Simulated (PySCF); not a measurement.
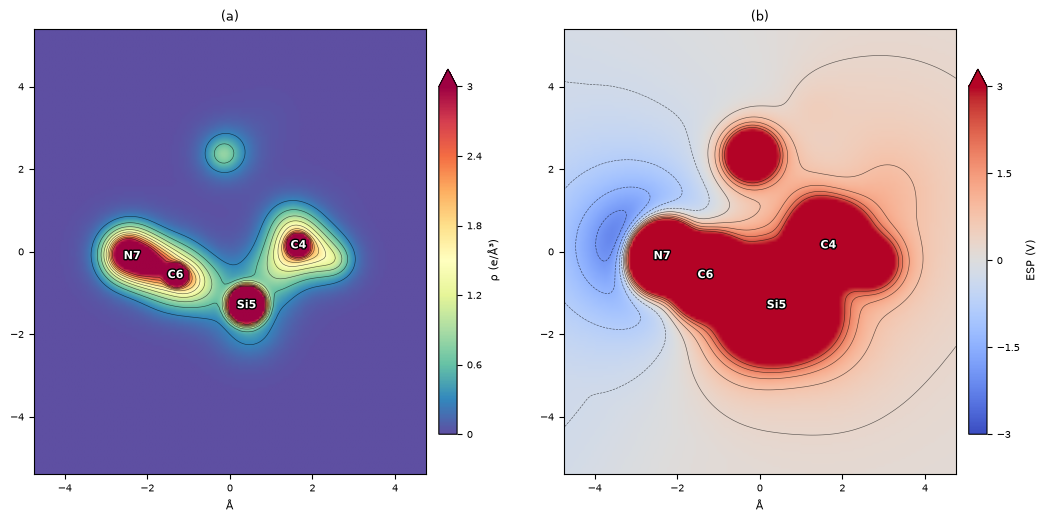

Figure. C4H10N2Si (SMILES CCNC[SiH2]C#N). (a) electron density; (b) electrostatic potential on the plane of atoms C4, Si5 and C6.

Geometry: GFN2-xTB.

The calculation used PySCF 2.14.0, PBE0/def2-SVPD, SCF density, gas phase.

| atom | x (Å) | y (Å) | z (Å) |
| --- | --- | --- | --- |
| C | -1.6359 | -0.9204 | -0.7241 |
| C | -1.0261 | -0.6329 | 0.6507 |
| N | -0.7274 | 0.7578 | 0.9307 |
| C | 0.2752 | 1.3790 | 0.0800 |
| Si | 2.0066 | 0.6110 | 0.3284 |
| C | 2.1070 | -0.9489 | -0.7006 |
| N | 2.1541 | -1.8995 | -1.3392 |
| H | -1.9085 | -1.9697 | -0.7933 |
| H | -2.5304 | -0.3177 | -0.8777 |
| H | -0.9254 | -0.7050 | -1.5189 |
| H | -0.0991 | -1.2047 | 0.7601 |
| H | -1.7193 | -0.9650 | 1.4297 |
| H | -1.5879 | 1.2975 | 0.8919 |
| H | 0.3282 | 2.4307 | 0.3754 |
| H | 0.0021 | 1.3723 | -0.9882 |
| H | 2.2480 | 0.2309 | 1.7184 |
| H | 3.0320 | 1.4966 | -0.2332 |

What does the map show?

The section cuts through C, Si and N sites.
C–N (1.15 Å): the density is about 3.6 e/Å³ at the midpoint.
C–Si (1.87 Å): the density is about 0.89 e/Å³ at the midpoint.
Outside the dense part of the molecule the potential is most negative (−2.1 V) near N7.

Time and hardware: the TDDFT PBE0/def2-SVPD run behind this (17 atoms in its input) took 2.6 min of wall time on one thread of Intel Xeon at 2.5 GHz, with a peak memory of 0.89 GiB. The host was shared with other jobs, which can slow a run.
